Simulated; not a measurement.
C3H12BN: several calculations on one system

### Relaxation

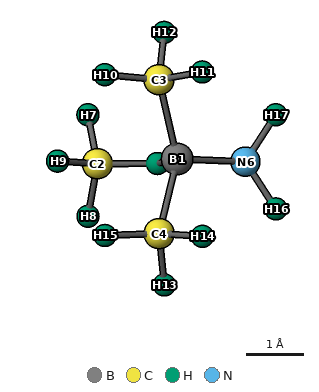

C3H12BN (started from a transition state, displaced along its imaginary mode), before the relaxation. Style: ball-and-stick. Shown from a free direction.

These are results of RKS PBE0-D4/def2-TZVP, not measurements.

The input:
```yaml
crystal:
  periodic: [false, false, false]
  atoms:
    - {symbol: B, position_ang: [-0.128487, 0.279640, -0.176924]}
    - {symbol: C, position_ang: [0.813019, -0.965140, 1.152728]}
    - {symbol: C, position_ang: [0.619758, -0.094927, -1.535639]}
    - {symbol: C, position_ang: [-1.651133, -0.158040, 0.013074]}
    - {symbol: H, position_ang: [0.699226, 0.093705, 1.028677]}
    - {symbol: N, position_ang: [0.257876, 1.588355, 0.442797]}
    - {symbol: H, position_ang: [1.892215, -1.047156, 1.120873]}
    - {symbol: H, position_ang: [0.393521, -1.088739, 2.143309]}
    - {symbol: H, position_ang: [0.401423, -1.767887, 0.516785]}
    - {symbol: H, position_ang: [0.467648, -1.111836, -1.909749]}
    - {symbol: H, position_ang: [0.200963, 0.585357, -2.288577]}
    - {symbol: H, position_ang: [1.698631, 0.090098, -1.510550]}
    - {symbol: H, position_ang: [-2.027903, -0.013484, 1.030884]}
    - {symbol: H, position_ang: [-2.224936, 0.518003, -0.634102]}
    - {symbol: H, position_ang: [-1.905282, -1.177750, -0.291527]}
    - {symbol: H, position_ang: [-0.447891, 2.115467, 0.923007]}
    - {symbol: H, position_ang: [0.941551, 2.154231, -0.024966]}
basis:
  gaussian: {orbitals: def2-TZVP}
hamiltonian: {xc: pbe0, dispersion: d4}
relax: {f_tol: 0.005, max_steps: 200}
```

Command:
```bash
dft run in.yaml --threads 8 --pin off --events-out ev --progress --plain --max-ram 19148MiB
```

Question: Predict the outcome.

Answer: The largest moves after the best rigid fit, 1.05 Å, are those of H7 and H8. By element the largest moves are H 1.05 Å, C 0.95 Å, B 0.77 Å, N 0.52 Å. Near-neighbour distances that change, for instance: B1–C2 2.050 → 3.759 Å, B1–H5 1.474 → 2.965 Å, B1–N6 1.499 → 1.399 Å, B1–C3 1.596 → 1.577 Å. Among the angles between lasting bonds that change: H5–C2–H9 127.7° → 109.4°, H5–C2–H7 100.2° → 109.6°, B1–C3–H10 116.4° → 110.5°. After 20 geometry steps the energy has fallen by 41.5 kcal/mol. Largest force component: 2.9 eV/Å at the start, 0.0033 eV/Å at the end. The forces were under the threshold at step 14 (counted from 0), but the run went on from there.

Step by step:

```
step  E − E(0), kcal/mol  largest force component, eV/Å
   0                0.00                         2.8832
   1              -11.19                         2.0132
   2              -25.12                         1.6138
   3              -34.26                         1.0022
   4              -38.47                         0.6159
   5              -40.11                         0.2424
   6              -40.69                         0.1669
   7              -41.05                         0.3259
   8              -41.24                         0.2054
   9              -41.36                         0.1120
  10              -41.45                         0.0313
  11              -41.48                         0.1000
  12              -41.51                         0.0590
  13              -41.52                         0.0254
  14              -41.52                         0.0043
  15              -41.52                         0.0132
  16              -41.53                         0.0101
  17              -41.53                         0.0052
  18              -41.53                         0.0068
  19              -41.53                         0.0128
  20              -41.53                         0.0033
```

Final geometry:

```xyz
17

B    -0.4452    0.8204   -0.6194
C     1.2176   -1.6080    1.7195
C     0.4279    0.2408   -1.7981
C    -1.8382    0.1778   -0.2524
H     1.0637   -0.5448    1.5367
N     0.0257    1.9134    0.1156
H     2.2837   -1.8328    1.6946
H     0.8133   -1.8734    2.6962
H     0.7083   -2.1856    0.9483
H     0.6680   -0.8120   -1.6147
H    -0.1320    0.2577   -2.7392
H     1.3699    0.7716   -1.9614
H    -2.3533    0.6681    0.5782
H    -2.5106    0.1917   -1.1167
H    -1.7151   -0.8783    0.0107
H    -0.4876    2.3276    0.8749
H     0.9041    2.3655   -0.0729
```

The end point in the same view:

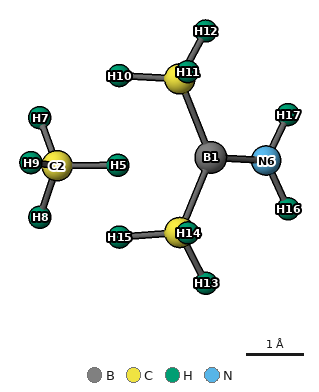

### Relaxation

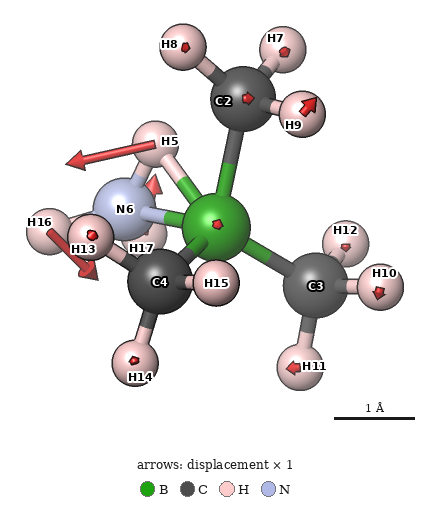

This is a relaxation of C3H12BN (started from a transition state, displaced along its imaginary mode). The starting structure is drawn; red arrows show the displacements, at their true length. The two geometries are superimposed by the best rigid fit.

Style: ball-and-stick. Shown from a free direction.

These are results of RKS PBE0-D4/def2-TZVP, not measurements.

Input file:
```yaml
crystal:
  periodic: [false, false, false]
  atoms:
    - {symbol: B, position_ang: [-0.070187, 0.007745, -0.102683]}
    - {symbol: C, position_ang: [0.718643, -0.981109, 1.013662]}
    - {symbol: C, position_ang: [0.615339, -0.096725, -1.545733]}
    - {symbol: C, position_ang: [-1.658800, -0.159902, 0.005195]}
    - {symbol: H, position_ang: [0.691099, 0.693502, 1.042029]}
    - {symbol: N, position_ang: [0.345808, 1.490120, 0.567836]}
    - {symbol: H, position_ang: [1.825901, -0.996073, 1.068445]}
    - {symbol: H, position_ang: [0.367555, -1.036237, 2.063869]}
    - {symbol: H, position_ang: [0.426073, -1.920222, 0.547217]}
    - {symbol: H, position_ang: [0.475912, -1.111594, -1.928297]}
    - {symbol: H, position_ang: [0.192360, 0.588750, -2.287549]}
    - {symbol: H, position_ang: [1.697234, 0.081535, -1.513818]}
    - {symbol: H, position_ang: [-2.030058, -0.022118, 1.028191]}
    - {symbol: H, position_ang: [-2.220899, 0.521732, -0.641689]}
    - {symbol: H, position_ang: [-1.925501, -1.178297, -0.290626]}
    - {symbol: H, position_ang: [-0.413026, 2.040260, 0.956087]}
    - {symbol: H, position_ang: [0.962747, 2.078533, 0.017966]}
basis:
  gaussian: {orbitals: def2-TZVP}
hamiltonian: {xc: pbe0, dispersion: d4}
relax: {f_tol: 0.005, max_steps: 200}
```

Launched with:
```bash
dft run in.yaml --threads 8 --pin off --events-out ev --progress --plain --max-ram 19148MiB
```

Question: Which element moves most?

Answer: Hydrogen: up to 1.18 Å, against 0.16 Å for carbon.

Question: What happened in the run?

Answer: Over 26 accepted moves (28 points after the start) the energy falls by 1.215 eV. Largest force component: 2.8 eV/Å at the start, 0.004 eV/Å at the end. The line search rejected the trial steps at points 10, 20 of the run, counted from 0. The forces were under the threshold at step 8 (counted from 0), but the run went on from there. H5 moves most after the best rigid fit: 1.18 Å. Largest moves by element: H 1.18 Å, C 0.16 Å, B 0.13 Å, N 0.07 Å. Some distances before and after: B1–H5 1.536 → 2.242 Å, B1–C2 1.687 → 1.616 Å, H5–N6 0.989 → 1.016 Å, B1–C3 1.601 → 1.616 Å. Bond angles that change, for instance: B1–N6–H5 64.3° → 110.6°, B1–C2–H9 95.5° → 110.0°, H5–N6–H16 121.0° → 108.3°. Among other motions, groups turn about B1–N6 by about 60°.

### Reaction

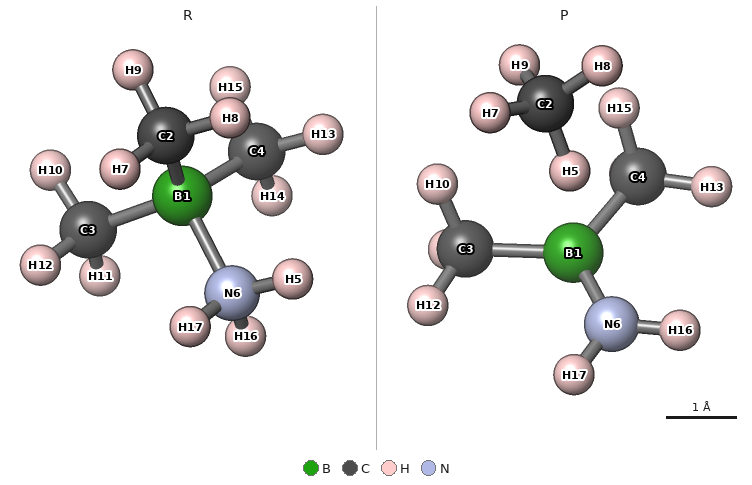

Reactant (R) and product (P) of one elementary step of C3H12BN. Style: ball-and-stick. Shown from a free direction.

Stationary points at PBE0-D4/def2-TZVP, single-point energies with B2PLYP, CCSD(T)/CBS, SPW92 (LDA), PBE-D4, BHLYP-D4, B3LYP-D4 (def2-TZVPP where no basis is named). The energies are electronic, without zero-point or thermal terms, and both ends are the relaxed geometries reached downhill from the saddle, with any fragments still in contact. CCSD(T)/CBS stands for a frozen-core estimate: MP2 correlation extrapolated from def2-TZVPP and def2-QZVPP, CCSD(T) minus MP2 from the smaller set.

R:
```xyz
17

B    -0.0205   -0.0934   -0.0378
C     0.7736   -1.1099    0.9354
C     0.5520   -0.0531   -1.5484
C    -1.6287   -0.2256    0.0493
H    -0.0135    1.5004    1.5383
N     0.3110    1.4254    0.5788
H     1.8610   -0.9538    0.9383
H     0.4362   -1.0704    1.9801
H     0.6175   -2.1423    0.6062
H     0.3771   -1.0151   -2.0409
H     0.0679    0.7037   -2.1808
H     1.6351    0.1225   -1.6019
H    -2.0187   -0.1624    1.0744
H    -2.1631    0.5247   -0.5493
H    -1.9457   -1.2005   -0.3350
H    -0.1512    2.1433    0.0286
H     1.3103    1.6066    0.5648
```

P:
```xyz
17

B    -0.4462    0.8188   -0.6208
C     1.2195   -1.6035    1.7225
C     0.4277    0.2381   -1.7985
C    -1.8384    0.1751   -0.2528
H     1.0643   -0.5407    1.5378
N     0.0233    1.9137    0.1122
H     2.2859   -1.8269    1.6980
H     0.8155   -1.8676    2.6996
H     0.7109   -2.1830    0.9522
H     0.6691   -0.8141   -1.6132
H    -0.1322    0.2527   -2.7397
H     1.3690    0.7698   -1.9628
H    -2.3542    0.6662    0.5769
H    -2.5108    0.1866   -1.1172
H    -1.7140   -0.8803    0.0122
H    -0.4905    2.3286    0.8707
H     0.9012    2.3665   -0.0771
```

### What is the transition state like, and how high is the barrier?

Counted by bonded pieces, R holds C₃H₁₂BN and P holds CH₄ + C₂H₈BN. From R over the saddle to P, a bond forms: C2–H5 (2.79 → 1.37 → 1.09 Å). Bonds break: B1–C2 (1.62 → 1.87 → 3.76 Å), H5–N6 (1.02 → 1.32 → 3.02 Å). Bonds that stay but change much: B1–N6 (1.67 → 1.59 → 1.40 Å). The saddle has one imaginary mode, 1400i cm⁻¹. The end P keeps a soft imaginary mode of 30i cm⁻¹, so it isn't quite a minimum. With B2PLYP the barrier is 1.76 eV from R and 2.58 eV from P, and P lies 0.82 eV below R.

```tsv
level	barrier from R (eV)	barrier from P (eV)	P less R (eV)
B2PLYP	1.76	2.58	−0.82
CCSD(T)/CBS	1.79	2.46	−0.67
SPW92 (LDA)	1.36	1.72	−0.36
PBE-D4	1.51	2.15	−0.64
BHLYP-D4	1.89	2.72	−0.83
B3LYP-D4	1.73	2.55	−0.82
```

Against CCSD(T)/CBS, B2PLYP comes closest on the barrier from R (−0.04 eV) and SPW92 (LDA) misses most (−0.43 eV).

Saddle geometry:

```xyz
17

B    -0.0993    0.1437   -0.1398
C     0.7658   -0.9731    1.0832
C     0.6175   -0.0958   -1.5407
C    -1.6550   -0.1590    0.0091
H     0.6952    0.3936    1.0354
N     0.3018    1.5392    0.5053
H     1.8591   -1.0216    1.0947
H     0.3805   -1.0625    2.1036
H     0.4137   -1.8441    0.5320
H     0.4718   -1.1117   -1.9190
H     0.1967    0.5871   -2.2881
H     1.6979    0.0858   -1.5122
H    -2.0290   -0.0178    1.0295
H    -2.2229    0.5199   -0.6379
H    -1.9154   -1.1780   -0.2911
H    -0.4305    2.0779    0.9395
H     0.9521    2.1164   -0.0035
```

The saddle point in the same view, with dashed sticks for the bonds that form or break:

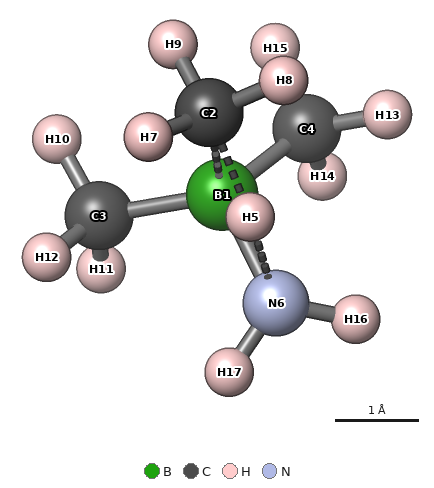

### Reaction

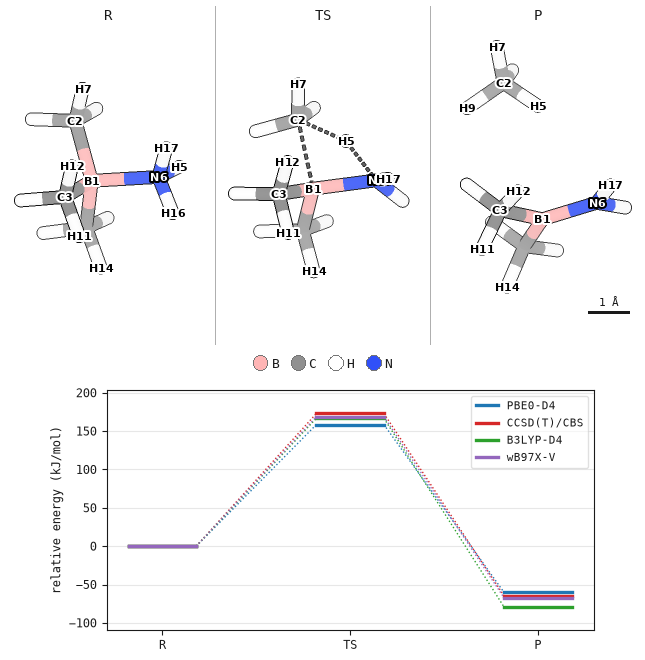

A reaction step of C3H12BN, with its energy diagram. Style: stick. Shown from a free direction. Dashed sticks mark bonds that form or break.

Stationary points at PBE0-D4/def2-TZVP, single-point energies with PBE0-D4, CCSD(T)/CBS, B3LYP-D4, wB97X-V (def2-TZVPP where no basis is named). The energies are electronic, without zero-point or thermal terms, and both ends are the relaxed geometries reached downhill from the saddle, with any fragments still in contact. CCSD(T)/CBS stands for a frozen-core estimate: MP2 correlation extrapolated from def2-TZVPP and def2-QZVPP, CCSD(T) minus MP2 from the smaller set.

**Describe the step and its energetics.**

Counted by bonded pieces, R holds C₃H₁₂BN and P holds CH₄ + C₂H₈BN. From R over the saddle to P, a bond forms: C–H (2.79 → 1.37 → 1.09 Å). Bonds break: B–C (1.62 → 1.87 → 3.76 Å), H–N (1.02 → 1.32 → 3.02 Å). Bonds that stay but change much: B–N (1.67 → 1.59 → 1.40 Å). The saddle has one imaginary mode, 1400i cm⁻¹. The end P keeps a soft imaginary mode of 30i cm⁻¹, so it isn't quite a minimum. With PBE0-D4 the barrier is 158.5 kJ/mol from R and 218.8 kJ/mol from P, and P lies 60.3 kJ/mol below R.

```
      level  barrier from R (kJ/mol)  barrier from P (kJ/mol)  P less R (kJ/mol)
    PBE0-D4                    158.5                    218.8              −60.3
CCSD(T)/CBS                    172.9                    237.6              −64.7
   B3LYP-D4                    166.7                    246.0              −79.3
    wB97X-V                    168.8                    236.1              −67.3
```

Against CCSD(T)/CBS, wB97X-V comes closest on the barrier from R (−4.2 kJ/mol) and PBE0-D4 misses most (−14.4 kJ/mol).

Cost: 26 of the runs behind this (inputs of 17 atoms) took 0.65 s to 1.7 min of wall time each (median 1.2 s), on 8 threads of Intel Xeon 6975P-C. For example: PBE-D4/def2-TZVPP (3 runs), 0.9 to 0.95 s each; B3LYP-D4/def2-TZVPP (3 runs), 1.1 to 1.2 s each; BHLYP-D4/def2-TZVPP (3 runs), 1.1 s each; wB97X-V/def2-TZVPP (3 runs), 2.6 to 2.8 s each; PBE0-D4/def2-TZVP (2 runs), 27 to 36 s each; PBE0-D4/def2-TZVP vibrational analysis (3 runs), 85 s to 1.7 min each. The times give a sense of scale, and aren't a controlled comparison. The hosts were shared with other jobs. The program was a development build.
